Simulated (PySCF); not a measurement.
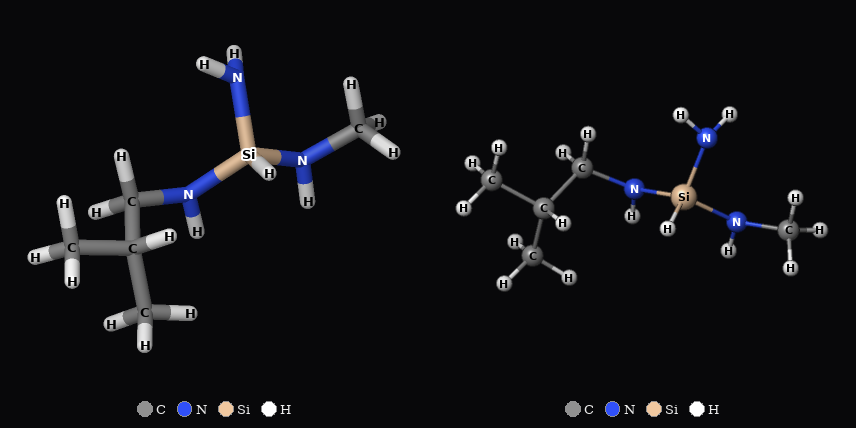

The same structure drawn twice, from different directions.

The geometry was computed by an optimisation with GFN2-xTB. No frequency run is at hand to confirm it as a minimum.

Give the formula.

C5H17N3Si, 26 atoms: 5 carbon, 17 hydrogen, 3 nitrogen and 1 silicon.

Describe its rings.

It has no ring.

Name functional groups in it.

Among them: Si–H bond, Si–N bond.

Give the symmetry (Schoenflies symbol).

C1.

The parts below concern this one geometry. Atoms keep their numbers from picture to picture.

**Electronic properties**

No frequency run is at hand to confirm it as a minimum. Properties computed with PBE0/pcSseg-1, gas phase (PySCF 2.14.0).

Computed properties:

- dipole moment: 1.02 D
- HOMO energy (Kohn–Sham orbital): −6.35 eV
- LUMO energy (Kohn–Sham orbital): 1.12 eV
- HOMO–LUMO gap: 7.47 eV

**NMR shielding**

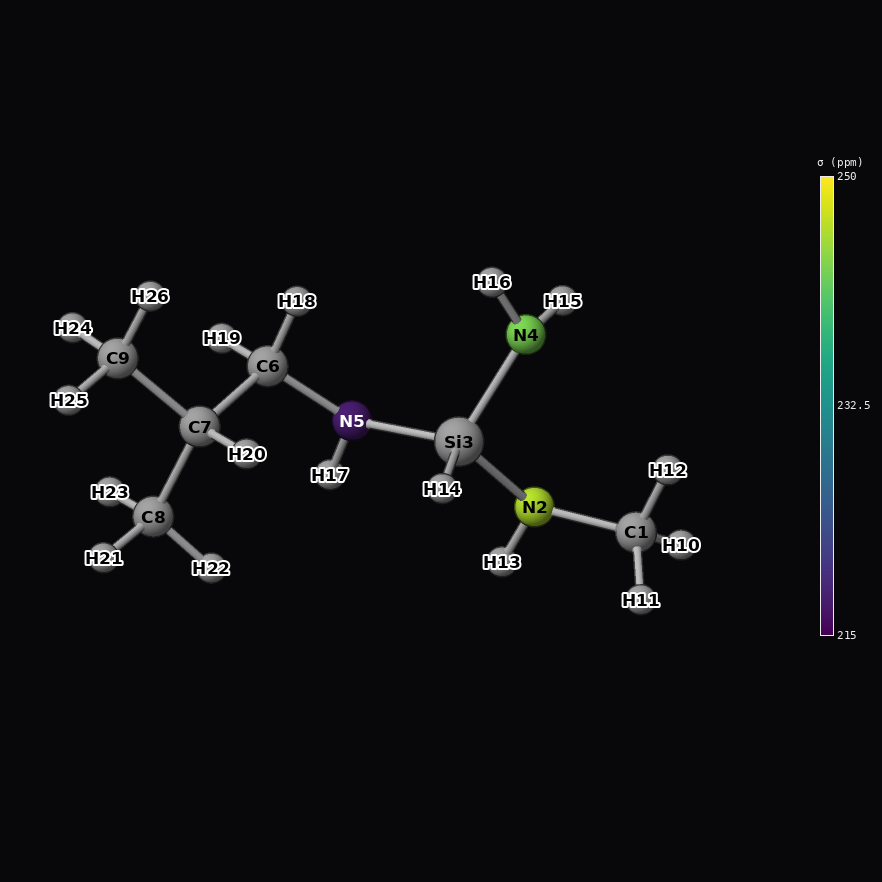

Atoms are coloured by their isotropic NMR shieldings (N only, the others grey). No frequency run is at hand to confirm it as a minimum. Level of theory: GIAO PBE0/pcSseg-1 NMR shielding, non-relativistic, gas phase (PySCF 2.14.0).

List the isotropic NMR shieldings of the N atoms.

```csv
atom,σ (ppm)
N2,246.0
N4,243.0
N5,217.8
```

**Bond orders**

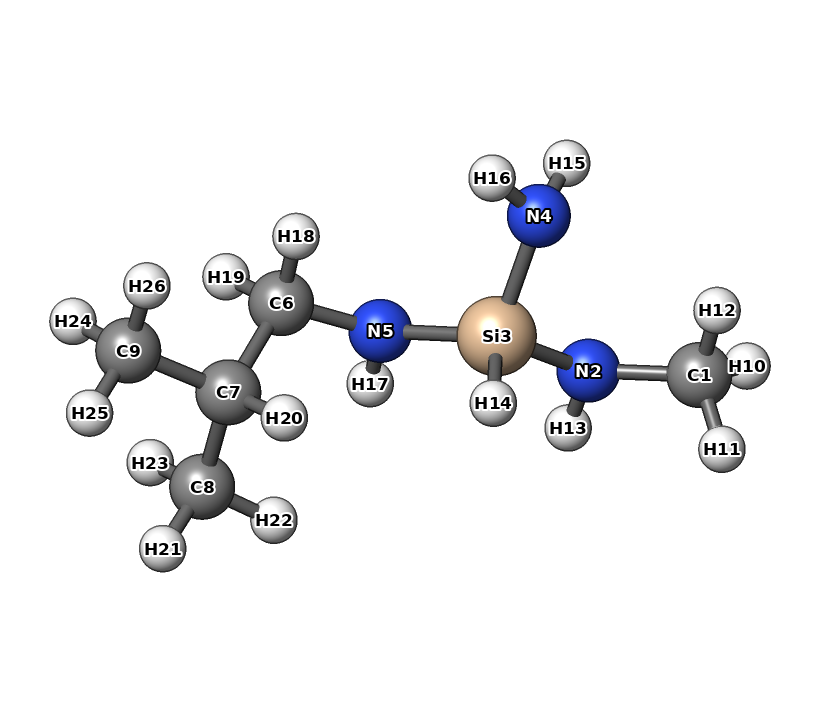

The thickness of each stick grows with its Mayer bond order. No frequency run is at hand to confirm it as a minimum. Method: PBE0/pcSseg-1 (PySCF 2.14.0).

List the Mayer bond orders of C1–N2, N2–Si3, Si3–N4, Si3–N5, N5–C6, C6–C7, C7–C8, C7–C9 (bonds between heavy atoms, one of each equivalent set).

```json
{"bond": "C1–N2", "Mayer order": "0.98", "length (Å)": "1.439"}
{"bond": "N2–Si3", "Mayer order": "0.99", "length (Å)": "1.718"}
{"bond": "Si3–N4", "Mayer order": "1.02", "length (Å)": "1.727"}
{"bond": "Si3–N5", "Mayer order": "0.95", "length (Å)": "1.724"}
{"bond": "N5–C6", "Mayer order": "1.00", "length (Å)": "1.437"}
{"bond": "C6–C7", "Mayer order": "0.98", "length (Å)": "1.539"}
{"bond": "C7–C8", "Mayer order": "1.02", "length (Å)": "1.527"}
{"bond": "C7–C9", "Mayer order": "1.04", "length (Å)": "1.526"}
```

The geometry is semi-empirical. Around Si such bond lengths and angles can be off by a tenth of an ångström or more and by several degrees, and values that hang on the shape move with them.

Cost: the PBE0/pcSseg-1 NMR shielding run behind this (26 atoms in its input) took 70 s of wall time on one thread of Arm Neoverse V1, with a peak memory of 1 GiB. The host was shared with other jobs.
